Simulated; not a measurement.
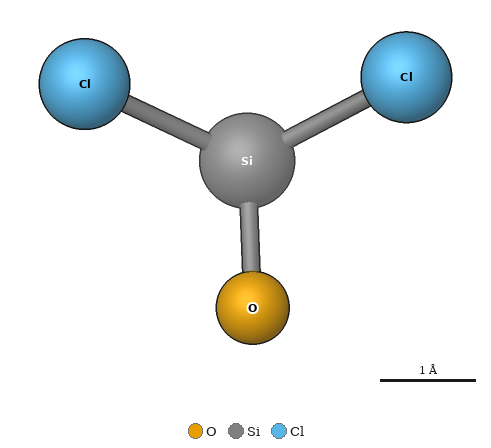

**Figure 1.** The starting structure (ball-and-stick view, seen on its broad side). Bond lengths as drawn: Cl–Si 2.01 Å and O–Si 1.64 Å.

# Geometry relaxation of SiCl₂O

The run: geometry relaxation of SiCl₂O. Method and program: B3LYP/def2-SVP, RKS.

Figures and captions count atoms from 1; the log counts them from 0 in places.

Log:
```
The last accepted step is kept in runs//last_step.txt (removed where the run ends without a failure and the disk answers)
Functional definition: B3LYP
  name "B3LYP"
  parameter a0 = 0.2
  parameter ax = 0.72
  parameter ac = 0.81
  exchange = (1 - a0 - ax)*slater_x + ax*b88_x + a0*exact_x
  correlation = (1 - ac)*vwn_rpa_c + ac*lyp_c
657 factors; integrals over basis functions are off by at most 5.1e-4 eV
mean field evaluation 1: about -34949.7784 eV, gradient 6.7e1 eV
mean field evaluation 2: about -34771.8359 eV, gradient 2.1e2 eV
mean field evaluation 4: about -34959.0774 eV, gradient 1.8e1 eV
mean field evaluation 8: about -34959.8798 eV, gradient 2.8e-1 eV
mean field evaluation 16: about -34959.8791 eV, gradient 4.6e-5 eV
mean field -34959.87913527 eV, -1284.7518615642 hartree, gradient 4.6e-5 eV, S^2 0.000000; 0 other end points of the search recorded, 0 dependent functions left out
the calculation of the forces begins
reference -34959.87932466 eV, -1284.7518685238 hartree; 28, 28 occupied and 40, 40 virtual orbitals, 657 factors
relax step   1: F+E_penalty+E_count = -34959.87913527 eV  Δ(F+E_penalty+E_count) = +0.000e0 eV  max|allowed force component| = 4.863e0 eV/Å  Δτ_max = 0.0000 Å  (27 SCF iters, accepted)
these checks for a lower state are left out or cut short: starts, cluster_reference, orbital_swaps, neighbouring_geometries, increment
657 factors; integrals over basis functions are off by at most 4.2e-4 eV
mean field -34960.78907572 eV, -1284.7853012588 hartree, gradient 1.0e-5 eV, S^2 0.000000; 0 other end points of the search recorded, 0 dependent functions left out
the calculation of the forces begins
reference -34960.78926816 eV, -1284.7853083309 hartree; 28, 28 occupied and 40, 40 virtual orbitals, 657 factors
relax step   2: F+E_penalty+E_count = -34960.78907572 eV  Δ(F+E_penalty+E_count) = -9.099e-1 eV  max|allowed force component| = 3.634e0 eV/Å  Δτ_max = 0.1978 Å  (34 SCF iters, accepted)
these checks for a lower state are left out or cut short: starts, cluster_reference, orbital_swaps, neighbouring_geometries, increment
657 factors; integrals over basis functions are off by at most 3.2e-4 eV
mean field -34961.13955517 eV, -1284.7981811408 hartree, gradient 5.1e-5 eV, S^2 0.000000; 0 other end points of the search recorded, 0 dependent functions left out
the calculation of the forces begins
reference -34961.13975225 eV, -1284.7981883834 hartree; 28, 28 occupied and 40, 40 virtual orbitals, 657 factors
relax step   3: F+E_penalty+E_count = -34961.13955517 eV  Δ(F+E_penalty+E_count) = -3.505e-1 eV  max|allowed force component| = 2.257e0 eV/Å  Δτ_max = 0.1921 Å  (29 SCF iters, accepted)
these checks for a lower state are left out or cut short: starts, cluster_reference, orbital_swaps, neighbouring_geometries, increment
657 factors; integrals over basis functions are off by at most 2.5e-4 eV
mean field evaluation 32: about -34961.1952 eV, gradient 9.3e0 eV
mean field -34961.42045704 eV, -1284.8085040942 hartree, gradient 8.9e-6 eV, S^2 0.000000; 0 other end points of the search recorded, 0 dependent functions left out
the calculation of the forces begins
reference -34961.42065042 eV, -1284.8085112009 hartree; 28, 28 occupied and 40, 40 virtual orbitals, 657 factors
relax step   4: F+E_penalty+E_count = -34961.42045704 eV  Δ(F+E_penalty+E_count) = -2.809e-1 eV  max|allowed force component| = 2.531e-1 eV/Å  Δτ_max = 0.1092 Å  (28 SCF iters, accepted)
these checks for a lower state are left out or cut short: starts, cluster_reference, orbital_swaps, neighbouring_geometries, increment
657 factors; integrals over basis functions are off by at most 2.4e-4 eV
mean field -34961.42242396 eV, -1284.8085763771 hartree, gradient 6.4e-5 eV, S^2 0.000000; 0 other end points of the search recorded, 0 dependent functions left out
the calculation of the forces begins
reference -34961.42261729 eV, -1284.8085834819 hartree; 28, 28 occupied and 40, 40 virtual orbitals, 657 factors
relax step   5: F+E_penalty+E_count = -34961.42242396 eV  Δ(F+E_penalty+E_count) = -1.967e-3 eV  max|allowed force component| = 2.747e-2 eV/Å  Δτ_max = 0.0162 Å  (24 SCF iters, accepted)
these checks for a lower state are left out or cut short: starts, cluster_reference, orbital_swaps, neighbouring_geometries, increment
657 factors; integrals over basis functions are off by at most 2.4e-4 eV
mean field -34961.42243761 eV, -1284.8085768789 hartree, gradient 2.0e-5 eV, S^2 0.000000; 0 other end points of the search recorded, 0 dependent functions left out
the calculation of the forces begins
reference -34961.42263092 eV, -1284.8085839831 hartree; 28, 28 occupied and 40, 40 virtual orbitals, 657 factors
relax step   6: F+E_penalty+E_count = -34961.42243761 eV  Δ(F+E_penalty+E_count) = -1.365e-5 eV  max|allowed force component| = 2.728e-3 eV/Å  Δτ_max = 0.0004 Å  (18 SCF iters, accepted)
657 factors; integrals over basis functions are off by at most 2.4e-4 eV
mean field evaluation 64: about -34961.4224 eV, gradient 3.9e-5 eV
```

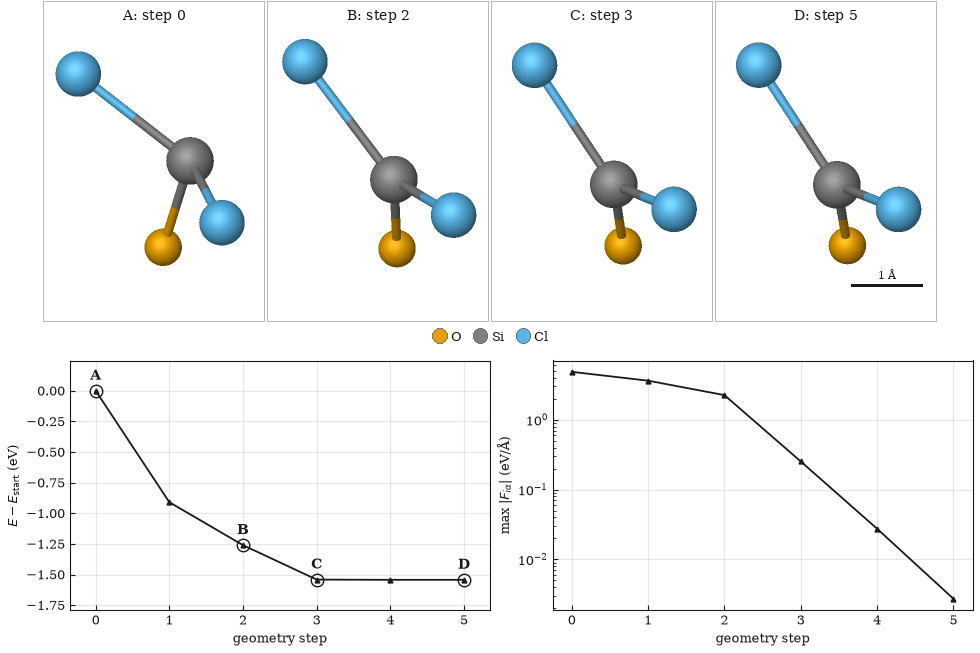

**Figure 2.** Frames of the relaxation (ball-and-stick view, seen at a tilt) above the curves, on which the letters mark them (the first geometry is step 0 here and step 1 in the log).

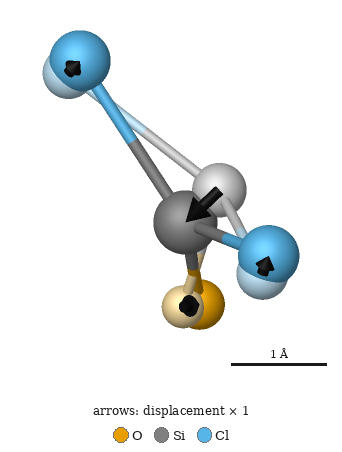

**Figure 3.** Start (faint) and end (solid) with the displacements as black arrows, at true length (ball-and-stick view, seen at a tilt). The two geometries are laid on each other by the best rigid fit. Si2 moves most after the best rigid fit: 0.49 Å. By element the largest moves are Si 0.49 Å, O 0.27 Å, Cl 0.21 Å. Distances before and after: O1–Si2 1.643 → 1.525 Å, Si2–Cl3 2.012 → 2.036 Å. Among the angles that change: O1–Si2–Cl3 105.6° → 125.8°, O1–Si2–Cl4 107.2° → 125.8°, Cl3–Si2–Cl4 114.8° → 108.4°. After 5 geometry steps the energy has fallen by 1.543 eV. Largest force component: 4.9 eV/Å at the start, 0.0027 eV/Å at the end. (Atoms are counted from 1 in the order of the input.)

```
mean field -34961.42243761 eV, -1284.8085768789 hartree, gradient 2.0e-5 eV, S^2 0.000000; 1 other end points of the search recorded, 0 dependent functions left out
the calculation of the forces begins
reference -34961.42263092 eV, -1284.8085839831 hartree; 28, 28 occupied and 40, 40 virtual orbitals, 657 factors
Total energy: -34961.42263092 eV, -1284.8085839831 hartree
Atom 0 at     1.170615    -1.189784     0.612470 Å, force     0.002241    -0.002573     0.002250 eV/Å
Atom 1 at     0.362101    -0.201067    -0.221124 Å, force    -0.001461     0.002728    -0.001623 eV/Å
Atom 2 at    -1.230027    -0.662231    -1.402605 Å, force     0.000416     0.001391     0.000048 eV/Å
Atom 3 at     0.691611     1.804082    -0.341340 Å, force    -0.001196    -0.001546    -0.000676 eV/Å
Dipole moment:    -0.305854     0.373985    -0.315343 e Å
```

Trajectory as extended XYZ (Å, eV, eV/Å), 6 frames, from step=1 to step=6:
```
4
Properties=species:S:1:pos:R:3:forces:R:3 step=1 energy=-34959.87914
O     1.2052   -1.1209    0.3510   -2.8801   2.0363   0.8671
Si    0.0020   -0.0373    0.0719    4.8633  -3.7217  -0.4728
Cl   -1.0886   -0.8158   -1.4285   -1.4637   0.2941  -0.4639
Cl    0.8757    1.7250   -0.3470   -0.5195   1.3912   0.0696
4
Properties=species:S:1:pos:R:3:forces:R:3 step=2 energy=-34960.78908
O     1.2194   -1.1790    0.4811   -2.6773   2.3427  -0.4301
Si    0.1429   -0.0978   -0.0531    3.6343  -2.8761  -0.0861
Cl   -1.1975   -0.7914   -1.4493   -0.2489   0.5813   0.3835
Cl    0.8296    1.8191   -0.3314   -0.7081  -0.0479   0.1327
4
Properties=species:S:1:pos:R:3:forces:R:3 step=3 energy=-34961.13956
O     1.2162   -1.2176    0.5908   -2.1101   2.2569  -1.3878
Si    0.2835   -0.1614   -0.1676    1.9090  -1.7577   0.5500
Cl   -1.2737   -0.7460   -1.4517    0.7477   0.5802   0.7770
Cl    0.7683    1.8760   -0.3242   -0.5465  -1.0795   0.0608
4
Properties=species:S:1:pos:R:3:forces:R:3 step=4 energy=-34961.42046
O     1.1762   -1.1924    0.6082    0.0736  -0.1186   0.1429
Si    0.3558   -0.2027   -0.2061   -0.0889   0.1861  -0.2531
Cl   -1.2277   -0.6577   -1.4069    0.0265  -0.0066   0.0649
Cl    0.6900    1.8038   -0.3478   -0.0112  -0.0609   0.0453
4
Properties=species:S:1:pos:R:3:forces:R:3 step=5 energy=-34961.42242
O     1.1707   -1.1898    0.6124    0.0146  -0.0178   0.0155
Si    0.3623   -0.2013   -0.2208   -0.0205   0.0275  -0.0227
Cl   -1.2302   -0.6623   -1.4028    0.0087   0.0033   0.0066
Cl    0.6916    1.8044   -0.3414   -0.0028  -0.0130   0.0006
4
Properties=species:S:1:pos:R:3:forces:R:3 step=6 energy=-34961.42244
O     1.1706   -1.1898    0.6125    0.0022  -0.0026   0.0022
Si    0.3621   -0.2011   -0.2211   -0.0015   0.0027  -0.0016
Cl   -1.2300   -0.6622   -1.4026    0.0004   0.0014   0.0000
Cl    0.6916    1.8041   -0.3413   -0.0012  -0.0015  -0.0007
```

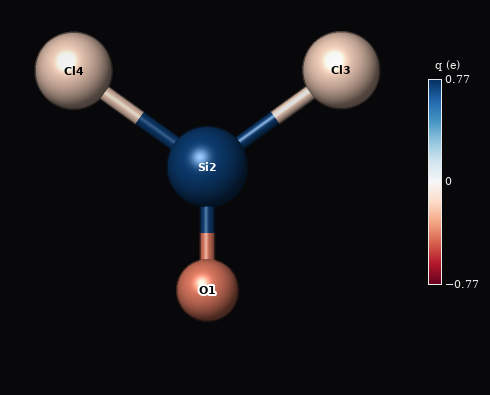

**Figure 4.** Mulliken charges, as the colour of each atom (ball-and-stick view, seen on its broad side; atoms are numbered from 1 in the order of the input). By element: O −0.40, Si +0.73 and Cl −0.17 e.

This output came from the following input.

Input:
```yaml
crystal:
  periodic: [false, false, false]
  atoms:
    - {symbol: O, position_ang: [1.205200, -1.120900, 0.351000]}
    - {symbol: Si, position_ang: [0.002000, -0.037300, 0.071900]}
    - {symbol: Cl, position_ang: [-1.088600, -0.815800, -1.428500]}
    - {symbol: Cl, position_ang: [0.875700, 1.725000, -0.347000]}
basis:
  gaussian:
    orbitals: def2-SVP
total_charge: 0
hamiltonian:
  xc: {name: B3LYP}
relax: {}
```

Launch command:
```bash
dft run job.yaml --threads 1 --pin off --max-ram 3480MiB --events-out events.jsonl --progress --plain --runs-dir runs
```

Summary:

- outcome: converged
- total energy: −1284.808584 hartree
- basis functions: 68
- largest force: 0.004 eV/Å
- SCF solution under orbital rotations: stable
- dipole moment: 2.77 D
- hardware: 1 thread of Arm Neoverse V2, 24 GiB of memory available, shared host
- wall time: 11 s
- peak memory: 0.13 GiB
